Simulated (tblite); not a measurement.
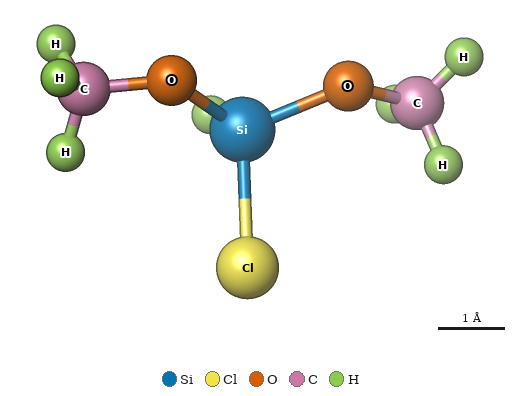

Fig. 1: The structure as given in the input (ball-and-stick view, seen at a tilt). Bond lengths as drawn: Cl–Si 2.15 Å, C–H 1.02 to 1.06 Å, C–O 1.36 to 1.39 Å, H–Si 1.41 Å and O–Si 1.77 Å.

**Geometry relaxation, with input and output: C$_{2}$H$_{7}$ClO$_{2}$Si (part 1 of 2)**

C$_{2}$H$_{7}$ClO$_{2}$Si, computed with GFN2-xTB geometry optimisation, gas phase (tblite 0.8.0).

Input
```
{"job": {"kind": "relax", "xc": "GFN2-xTB", "basis": "xTB"}, "charge": 0, "multiplicity": 1}
Si    -0.489060    -0.947981     1.086854
Cl     0.060483    -2.120621     2.801906
O     -0.177056     0.766727     1.412698
C     -0.890534     1.541672     2.270316
O      0.445021    -1.493451    -0.309673
C      0.327925    -2.732395    -0.924753
H     -1.865033    -1.139174     0.825584
H     -0.291867     2.343920     2.599130
H     -1.175529     0.983500     3.116340
H     -1.736205     1.911009     1.789059
H      0.846121    -3.447392    -0.340140
H     -0.682454    -3.012432    -0.988517
H      0.746509    -2.695185    -1.851871
```

The first line tells a small driver script what to run in tblite; the rest is the geometry in Å.

Command:
```bash
OMP_NUM_THREADS=1 python <driver script> task.json out
```

Output
```
step      E/eV     max force
  0    -608.25048    4.576
  1    -608.95117    1.908
  2    -609.13945    0.986
  3    -609.17925    0.790
  4    -609.26150    0.624
  5    -609.27965    0.420
  6    -609.30982    0.278
  7    -609.33380    0.493
  8    -609.35095    0.542
  9    -609.36295    0.379
 10    -609.37258    0.256
 11    -609.38224    0.278
 12    -609.39168    0.227
 13    -609.39822    0.173
 14    -609.40125    0.129
 15    -609.40327    0.117
 16    -609.40620    0.134
 17    -609.40953    0.146
 18    -609.41225    0.118
 19    -609.41423    0.130
 20    -609.41641    0.132
 21    -609.41914    0.180
 22    -609.42178    0.160
 23    -609.42359    0.098
 24    -609.42482    0.096
 25    -609.42637    0.136
 26    -609.42937    0.219
 27    -609.43418    0.280
 28    -609.43847    0.241
 29    -609.44108    0.137
 30    -609.44308    0.104
 31    -609.44421    0.119
 32    -609.44574    0.120
 33    -609.44707    0.072
 34    -609.44793    0.069
 35    -609.44841    0.063
 36    -609.44872    0.048
 37    -609.44893    0.029
 38    -609.44905    0.029
 39    -609.44916    0.035
 40    -609.44926    0.039
 41    -609.44936    0.029
 42    -609.44951    0.033
 43    -609.44975    0.057
 44    -609.45016    0.082
 45    -609.45080    0.089
 46    -609.45171    0.075
 47    -609.45284    0.073
 48    -609.45402    0.078
 49    -609.45490    0.071
 50    -609.45542    0.052
 51    -609.45567    0.050
 52    -609.45585    0.046
 53    -609.45601    0.037
 54    -609.45626    0.027
 55    -609.45648    0.028
 56    -609.45674    0.032
 57    -609.45690    0.030
 58    -609.45700    0.024
 59    -609.45709    0.021
 60    -609.45718    0.025
 61    -609.45728    0.023
 62    -609.45736    0.025
 63    -609.45744    0.023
 64    -609.45753    0.019
 65    -609.45763    0.025
 66    -609.45776    0.028
 67    -609.45793    0.034
 68    -609.45814    0.044
 69    -609.45842    0.048
 70    -609.45879    0.045
 71    -609.45927    0.055
 72    -609.45971    0.054
 73    -609.46004    0.061
 74    -609.45718    0.276
 75    -609.46050    0.050
 76    -609.46072    0.044
 77    -609.46177    0.084
 78    -609.46205    0.054
 79    -609.46240    0.039
 80    -609.46259    0.030
 81    -609.46273    0.022
 82    -609.46277    0.015
 83    -609.46282    0.014
 84    -609.46287    0.016
 85    -609.46295    0.022
 86    -609.46304    0.023
 87    -609.46312    0.019
 88    -609.46317    0.019
 89    -609.46320    0.018
 90    -609.46323    0.017
 91    -609.46325    0.012
 92    -609.46326    0.009
 93    -609.46328    0.011
 94    -609.46329    0.011
 95    -609.46330    0.010
 96    -609.46331    0.009
 97    -609.46332    0.008
```

Trajectory as extended XYZ (Å, eV, eV/Å), 26 frames, from step=0 to step=97
```
13
Properties=species:S:1:pos:R:3:forces:R:3 step=0 energy=-608.25048
Si   -0.4891   -0.9480    1.0869    2.8190   1.0160  -0.4300
Cl    0.0605   -2.1206    2.8019   -0.3440   0.8900  -1.2250
O    -0.1771    0.7667    1.4127    0.9490  -3.9750  -2.0590
C    -0.8905    1.5417    2.2703    0.2370  -0.4400   0.4110
O     0.4450   -1.4935   -0.3097   -1.2780   2.2030   2.5540
C     0.3279   -2.7324   -0.9248   -0.4790   0.4320   2.1870
H    -1.8650   -1.1392    0.8256   -0.8090  -0.1340  -0.1320
H    -0.2919    2.3439    2.5991    0.9230   1.0940   0.2960
H    -1.1755    0.9835    3.1163   -0.5840  -0.6780   1.3350
H    -1.7362    1.9110    1.7891   -1.7120   0.7880  -0.8110
H     0.8461   -3.4474   -0.3401    0.5810  -1.0180   0.6860
H    -0.6825   -3.0124   -0.9885   -1.4880  -0.5280  -0.1930
H     0.7465   -2.6952   -1.8519    1.1850   0.3490  -2.6200
13
Properties=species:S:1:pos:R:3:forces:R:3 step=4 energy=-609.26150
Si   -0.4450   -0.9462    1.0910    0.0280   0.3960  -0.4720
Cl    0.0352   -2.0292    2.6798    0.2090  -0.3080   0.5010
O    -0.1690    0.6316    1.3734    0.0980  -0.0820  -0.1070
C    -0.8688    1.4829    2.2485   -0.1650   0.1410   0.1310
O     0.3878   -1.4389   -0.2143    0.0480   0.1720   0.0360
C     0.3179   -2.6872   -0.8591    0.0410  -0.1050  -0.1880
H    -1.8450   -1.1422    0.8363   -0.5810  -0.1170  -0.0710
H    -0.2454    2.3316    2.5650    0.1470  -0.3720  -0.2710
H    -1.1954    0.9579    3.1527    0.0640  -0.0500  -0.1220
H    -1.7603    1.9094    1.7638    0.1980  -0.2590  -0.0560
H     0.8576   -3.4610   -0.3027   -0.0440   0.1700   0.1290
H    -0.7176   -3.0172   -0.9828    0.0130   0.0880   0.1080
H     0.7663   -2.6333   -1.8646   -0.0560   0.3260   0.3820
13
Properties=species:S:1:pos:R:3:forces:R:3 step=8 energy=-609.35095
Si   -0.4802   -0.9340    1.0609   -0.2560  -0.3380   0.3380
Cl    0.0515   -2.0240    2.6855   -0.0440  -0.0060  -0.0090
O    -0.1608    0.6132    1.3615    0.0360  -0.0250  -0.1790
C    -0.8646    1.4534    2.2391    0.1640  -0.0620  -0.1290
O     0.3869   -1.4154   -0.2058   -0.0280   0.1700  -0.0080
C     0.3129   -2.6679   -0.8371    0.0140   0.1770   0.1080
H    -1.9040   -1.1597    0.8349   -0.0560  -0.0240  -0.0100
H    -0.1971    2.2652    2.5045    0.1150   0.1500   0.0950
H    -1.1897    0.9382    3.1428    0.0740  -0.1100   0.0000
H    -1.7386    1.8639    1.7402   -0.1350   0.0160  -0.1030
H     0.8510   -3.4273   -0.2682    0.0370   0.0500   0.0870
H    -0.7189   -2.9982   -0.9601   -0.0420   0.0560   0.0330
H     0.7697   -2.5492   -1.8113    0.1210  -0.0520  -0.2210
13
Properties=species:S:1:pos:R:3:forces:R:3 step=12 energy=-609.39168
Si   -0.5314   -0.9716    1.0908    0.1050   0.1480  -0.1370
Cl    0.0511   -2.0303    2.6968   -0.0720  -0.1180   0.1220
O    -0.1621    0.5820    1.3232   -0.1630  -0.0790   0.0550
C    -0.8389    1.4330    2.2107   -0.0300   0.0220  -0.0150
O     0.3648   -1.3734   -0.1899   -0.1650  -0.0890   0.0500
C     0.3183   -2.6259   -0.8199    0.0230  -0.0010  -0.0790
H    -1.9538   -1.1778    0.8341    0.0130  -0.0600   0.0720
H    -0.1584    2.2444    2.4825   -0.1170  -0.0730  -0.0660
H    -1.1617    0.9113    3.1206    0.1440   0.0380  -0.1490
H    -1.7321    1.8356    1.7168    0.1750   0.0240   0.0870
H     0.8514   -3.3849   -0.2356    0.0170   0.1690  -0.0340
H    -0.7151   -2.9689   -0.9407    0.1160   0.0800  -0.0510
H     0.7863   -2.5154   -1.8024   -0.0450  -0.0620   0.1440
13
Properties=species:S:1:pos:R:3:forces:R:3 step=16 energy=-609.40620
Si   -0.5447   -0.9793    1.0964   -0.0350  -0.0930   0.0900
Cl    0.0331   -2.0485    2.7139   -0.1030   0.0000  -0.0440
O    -0.1783    0.5684    1.3106    0.0600   0.0500  -0.0720
C    -0.8302    1.4266    2.1981    0.0030   0.0140   0.0210
O     0.3403   -1.3649   -0.1866    0.0360   0.0710  -0.0710
C     0.3206   -2.6106   -0.8175   -0.0100  -0.0200   0.0190
H    -1.9668   -1.1959    0.8491   -0.0050  -0.0610   0.0780
H    -0.1542    2.2348    2.4650    0.0920   0.0550  -0.0330
H    -1.1332    0.9023    3.1029   -0.0180  -0.0180   0.1010
H    -1.7161    1.8379    1.7167   -0.0850   0.0730  -0.0030
H     0.8600   -3.3495   -0.2244    0.0420  -0.0320   0.0450
H    -0.7054   -2.9527   -0.9466   -0.0450  -0.0820  -0.0630
H     0.7932   -2.5104   -1.7906    0.0690   0.0430  -0.0660
13
Properties=species:S:1:pos:R:3:forces:R:3 step=20 energy=-609.41641
Si   -0.5538   -0.9908    1.1056   -0.0220   0.0790  -0.0880
Cl   -0.0111   -2.0689    2.7219    0.0040  -0.0070   0.0010
O    -0.1895    0.5651    1.2913   -0.0840  -0.0200   0.0500
C    -0.8239    1.4274    2.1930    0.0310   0.0400  -0.0080
O     0.3189   -1.3504   -0.1973   -0.0600  -0.0510   0.0280
C     0.3232   -2.6038   -0.8185    0.0490   0.0240  -0.0460
H    -1.9757   -1.2296    0.8870   -0.0380  -0.0240   0.0270
H    -0.1341    2.2346    2.4380    0.0410  -0.0260   0.0150
H    -1.1098    0.8983    3.1065    0.0000   0.1180  -0.0500
H    -1.7143    1.8578    1.7249    0.0180  -0.0740   0.0750
H     0.8755   -3.3237   -0.2085   -0.0810  -0.0190  -0.0420
H    -0.6997   -2.9605   -0.9705    0.1200  -0.0490   0.0220
H     0.8126   -2.4974   -1.7864    0.0230   0.0090   0.0160
13
Properties=species:S:1:pos:R:3:forces:R:3 step=24 energy=-609.42482
Si   -0.5746   -0.9931    1.1024   -0.0740  -0.0440   0.0190
Cl   -0.0475   -2.0825    2.7218    0.0590   0.0260  -0.0210
O    -0.2117    0.5609    1.2814   -0.0170  -0.0190   0.0000
C    -0.8116    1.4368    2.1892   -0.0070  -0.0120   0.0180
O     0.2918   -1.3450   -0.2040   -0.0260  -0.0210   0.0070
C     0.3351   -2.5953   -0.8253   -0.0010  -0.0320   0.0170
H    -1.9957   -1.2635    0.9244   -0.0620   0.0290  -0.0450
H    -0.1015    2.2308    2.4171   -0.0160   0.0160  -0.0120
H    -1.0922    0.9209    3.1076    0.0410   0.0230   0.0840
H    -1.7144    1.8608    1.7459    0.0130   0.0650  -0.0110
H     0.8734   -3.3109   -0.2021    0.0760  -0.0260  -0.0100
H    -0.6719   -2.9823   -0.9880   -0.0230   0.0010  -0.0590
H     0.8392   -2.4794   -1.7833    0.0380  -0.0050   0.0130
13
Properties=species:S:1:pos:R:3:forces:R:3 step=28 energy=-609.43847
Si   -0.6632   -1.0157    1.0972    0.1130  -0.1260   0.1720
Cl   -0.0798   -2.0947    2.7109    0.0340   0.0210  -0.0270
O    -0.2800    0.5319    1.2697   -0.0050   0.0180   0.0140
C    -0.7897    1.4459    2.1898   -0.0360   0.0820   0.0730
O     0.2106   -1.3544   -0.2056    0.0210  -0.0020  -0.0250
C     0.3594   -2.5932   -0.8304   -0.0140  -0.0290  -0.0320
H    -2.0796   -1.3139    0.9702   -0.1080   0.0560  -0.1010
H    -0.0451    2.2212    2.3584    0.0820   0.0560  -0.0650
H    -1.0250    0.9827    3.1494   -0.0080  -0.0970  -0.0120
H    -1.6952    1.8989    1.7855   -0.0710   0.0490   0.0160
H     0.9113   -3.2902   -0.1957   -0.0310   0.0140   0.0460
H    -0.6190   -3.0202   -1.0571    0.0240  -0.0690  -0.0400
H     0.9137   -2.4400   -1.7554    0.0000   0.0260  -0.0210
13
Properties=species:S:1:pos:R:3:forces:R:3 step=32 energy=-609.44574
Si   -0.6725   -1.0275    1.1082   -0.0450   0.0500  -0.0540
Cl   -0.0660   -2.0946    2.7092    0.0200  -0.0400   0.0450
O    -0.2995    0.5271    1.2787   -0.0360   0.0060   0.0130
C    -0.7909    1.4582    2.1992    0.0240  -0.0440  -0.0370
O     0.1956   -1.3649   -0.2037   -0.0360  -0.0360   0.0060
C     0.3639   -2.6007   -0.8356   -0.0190   0.0310   0.0120
H    -2.1023   -1.3036    0.9543    0.1100   0.0440  -0.0200
H    -0.0311    2.2293    2.3436   -0.0370  -0.0510  -0.0310
H    -1.0153    0.9894    3.1604    0.0060   0.0250  -0.0290
H    -1.7003    1.9157    1.8010    0.0160  -0.0010   0.0590
H     0.9144   -3.2936   -0.1946   -0.0240   0.0140   0.0160
H    -0.6055   -3.0415   -1.0794    0.0340  -0.0170  -0.0110
H     0.9277   -2.4350   -1.7544   -0.0120   0.0180   0.0310
13
Properties=species:S:1:pos:R:3:forces:R:3 step=36 energy=-609.44872
Si   -0.7038   -1.0389    1.1127    0.0380  -0.0160   0.0250
Cl   -0.0785   -2.1073    2.7119   -0.0030   0.0020  -0.0120
O    -0.3343    0.5146    1.2721    0.0020   0.0270  -0.0360
C    -0.7809    1.4594    2.1959   -0.0100   0.0010   0.0020
O     0.1542   -1.3691   -0.2046   -0.0110   0.0020  -0.0360
C     0.3708   -2.5950   -0.8357    0.0050  -0.0100   0.0050
H    -2.1263   -1.3151    0.9642   -0.0240   0.0080  -0.0150
H    -0.0042    2.2174    2.3037   -0.0060  -0.0070   0.0140
H    -0.9848    1.0058    3.1677    0.0230   0.0030   0.0130
H    -1.6944    1.9331    1.8289   -0.0120  -0.0090   0.0060
H     0.9211   -3.2743   -0.1809   -0.0120  -0.0150   0.0100
H    -0.5763   -3.0640   -1.1122    0.0080   0.0070   0.0090
H     0.9557   -2.4083   -1.7367    0.0020   0.0070   0.0150
13
Properties=species:S:1:pos:R:3:forces:R:3 step=40 energy=-609.44926
Si   -0.7004   -1.0391    1.1141   -0.0250   0.0180  -0.0240
Cl   -0.0765   -2.1084    2.7116    0.0020   0.0070  -0.0110
O    -0.3367    0.5175    1.2670   -0.0090   0.0040   0.0070
C    -0.7820    1.4592    2.1960    0.0070  -0.0030   0.0010
O     0.1502   -1.3692   -0.2085    0.0050  -0.0010   0.0040
C     0.3712   -2.5966   -0.8349   -0.0070   0.0030   0.0010
H    -2.1255   -1.3102    0.9593    0.0140   0.0040   0.0060
H    -0.0051    2.2166    2.3043   -0.0050   0.0090   0.0000
H    -0.9803    1.0059    3.1694    0.0140  -0.0170  -0.0060
H    -1.6975    1.9325    1.8335   -0.0030  -0.0120   0.0090
H     0.9182   -3.2768   -0.1779   -0.0010   0.0060   0.0090
H    -0.5746   -3.0662   -1.1130   -0.0070  -0.0010  -0.0030
H     0.9573   -2.4071   -1.7340    0.0150  -0.0170   0.0070
13
Properties=species:S:1:pos:R:3:forces:R:3 step=44 energy=-609.45016
Si   -0.7034   -1.0320    1.1063    0.0500  -0.0070   0.0120
Cl   -0.0746   -2.1048    2.7021   -0.0060   0.0270  -0.0240
O    -0.3443    0.5253    1.2568    0.0380   0.0070   0.0020
C    -0.7815    1.4583    2.1980   -0.0010  -0.0030   0.0090
O     0.1446   -1.3672   -0.2159    0.0200  -0.0100  -0.0080
C     0.3704   -2.5994   -0.8320    0.0090   0.0030  -0.0040
H    -2.1241   -1.3018    0.9555   -0.0800  -0.0170  -0.0010
H    -0.0081    2.2204    2.3053   -0.0240  -0.0030  -0.0300
H    -0.9613    0.9952    3.1705   -0.0100  -0.0060  -0.0090
H    -1.7056    1.9242    1.8467    0.0130   0.0050   0.0470
H     0.9116   -3.2773   -0.1663   -0.0280   0.0250   0.0040
H    -0.5749   -3.0690   -1.1161    0.0390   0.0140  -0.0070
H     0.9697   -2.4136   -1.7241   -0.0210  -0.0340   0.0090
```

Time and hardware: the GFN2-xTB geometry optimisation behind this (13 atoms in its input) took 6 s of wall time on one thread of Intel Xeon Platinum 8259CL. The host was shared, so the time is rough.
